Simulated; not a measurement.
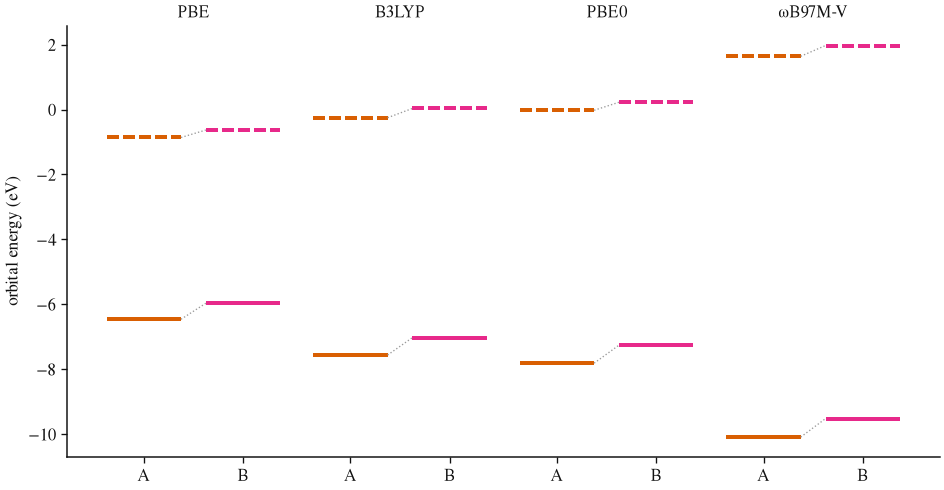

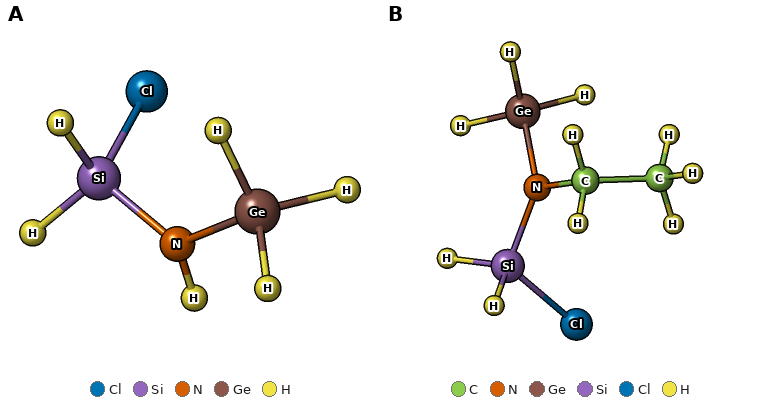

One change: A, GeSiNH₆Cl (SMILES Cl[SiH2][NH][GeH3]), becomes B, C₂H₁₀ClGeNSi (SMILES CC[N]([GeH3])[SiH2]Cl). H on N is replaced by C₂H₅. HOMO (solid) and LUMO (dashed) computed in def2-TZVPP at PBE0-D4/def2-TZVP geometries, both minima by their frequencies, gas phase. Empty levels above zero depend strongly on the basis.

### What does the change do to HOMO and LUMO?

PBE: the HOMO rises by 0.49 eV, the LUMO rises by 0.23 eV, and the separation goes from 5.60 to 5.34 eV. B3LYP: the HOMO rises by 0.54 eV, the LUMO rises by 0.29 eV, and the separation goes from 7.31 to 7.06 eV. PBE0: the HOMO rises by 0.55 eV, the LUMO rises by 0.25 eV, and the separation goes from 7.79 to 7.48 eV. ωB97M-V: the HOMO rises by 0.57 eV, the LUMO rises by 0.33 eV, and the separation goes from 11.73 to 11.49 eV.

### Do the functionals agree on the effect?

They agree on the direction for both levels; the HOMO shift lies between 0.49 and 0.57 eV and the LUMO shift between 0.23 and 0.33 eV, while the separations themselves differ by up to 6.2 eV between functionals.

Caveats: one conformer of each flexible molecule.
